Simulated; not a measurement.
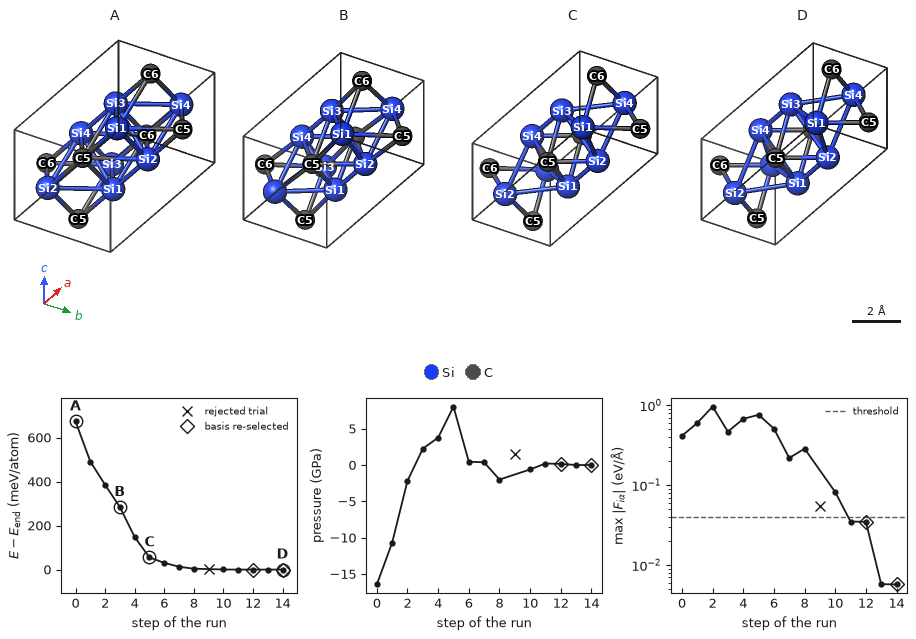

Frames of a relaxation of crystalline Si$_{2}$C (a generated structure, set up in Cmcm) (coarse preliminary run), marked on the history of the run. Style: ball-and-stick. Shown: the conventional cell (2 times the calculation's cell), from a free direction. Lengths and directions refer to the drawn axes.

Level of theory: DFT PBE, scalar-relativistic, plane waves, PAW.

Input file:
```yaml
crystal:
  lattice:
    - [4.0948991, -2.3641911, 0.0]
    - [4.0948991, 2.3641911, 0.0]
    - [0.0, 0.0, 4.46293043]
  atoms:
    - { symbol: Si, position: [0.66666667, 0.0, 0.25] }
    - { symbol: Si, position: [0.0, 0.33333333, 0.25] }
    - { symbol: Si, position: [0.33333333, 0.0, 0.75] }
    - { symbol: Si, position: [0.0, 0.66666667, 0.75] }
    - { symbol: C, position: [0.33333333, 0.66666667, 0.25] }
    - { symbol: C, position: [0.66666667, 0.33333333, 0.75] }
basis:
  ecutwfc: 420
kpoints:
  mp_grid: { grid: [6, 6, 4] }
hamiltonian:
  xc: pbe
scf:
  occupations: { method: gaussian, width: 0.1 }
  lower_state_search: "off"
output:
  forces: true
  stress: true
  eigenvalues: true
relax:
  adjacent_minimum: "off"
  f_tol: 0.04
  max_steps: 70
  cell: { stress_tol: 0.4 }
```

Run as
```bash
dft run input.yaml --threads 1 --pin off --max-ram 2560MiB --backend cpu --events-out ev --progress --plain --runs-dir out
```

Q: Describe the path.

A: The largest moves relative to the cell, 0.41 Å, are those of Si1, Si2, Si3 and Si4. Si3 goes along [−1 −3 0]. Largest moves by element: Si 0.41 Å, C 0.30 Å. The drawn cell changes as follows: a 8.190 → 8.785 Å (+7.3 %), b 4.728 → 3.642 Å (−23.0 %), c 4.463 → 4.012 Å (−10.1 %); the volume changes by −25.7 %. Near-neighbour distances that change, for instance: Si1–Si4 3.862 → 2.709 Å, Si1–C5 2.730 → 2.172 Å, Si1–C5 (another image) 2.730 → 3.209 Å, Si1–C6 2.732 → 2.329 Å. Among the angles between lasting bonds that change: Si2–Si1–Si2 120.0° → 83.9°, Si2–Si1–Si2 120.0° → 138.0°, Si4–Si1–Si4 109.5° → 95.5°. The space group (tolerance 0.01 Å) goes from Cmcm (No. 63) to Fmmm (No. 69). After 11 accepted moves (14 points after the start) the energy has fallen by 673 meV per atom. Largest force component: 0.41 eV/Å at the start, 0.0057 eV/Å at the end. Pressure: −16.42 GPa at the start and 0.00 GPa at the end. The line search rejected the trial step at point 9 of the run, counted from 0. At 2 points the geometry stayed and the basis and grid were re-selected for the new cell (energy shift of 0.2 meV per atom at most each time). Energy changes below include the shifts from bases selected anew. From step 0 to 3: C atoms move most (0.31 Å), volume −24.9 %, energy −389 meV per atom. From step 3 to 5: Si atoms move most (0.17 Å), volume −5.5 %, energy −229 meV per atom. From step 5 to 14: C atoms move most (0.11 Å), volume +4.6 %, energy −55.2 meV per atom.

```tsv
step	E − E(0), meV/atom	largest force component, eV/Å	pressure, GPa	volume, Å³/atom	note
0	0.00	0.4146	-16.42	14.402	
1	-182.11	0.6013	-10.67	12.693	
2	-288.08	0.9626	-2.16	11.428	
3	-389.23	0.4679	2.26	10.819	
4	-525.70	0.6770	3.78	10.479	
5	-618.03	0.7604	8.04	10.223	
6	-642.96	0.5114	0.47	10.736	
7	-660.34	0.2190	0.38	10.810	
8	-669.21	0.2869	-2.00	10.943	
9	-669.32	0.0542	1.56	10.652	rejected
10	-672.87	0.0821	-0.60	10.762	
11	-673.46	0.0351	0.21	10.686	
12	-673.24	0.0349	0.16	10.686	same geometry, new basis
13	-673.26	0.0058	0.00	10.695	
14	-673.27	0.0057	0.00	10.695	same geometry, new basis
```

The PBE cell relaxation behind this (6 atoms in its input) needed 60 s on one thread of Arm Neoverse V1, with a peak memory of 0.35 GiB. The host was shared, so the time is rough. The program was a development build.
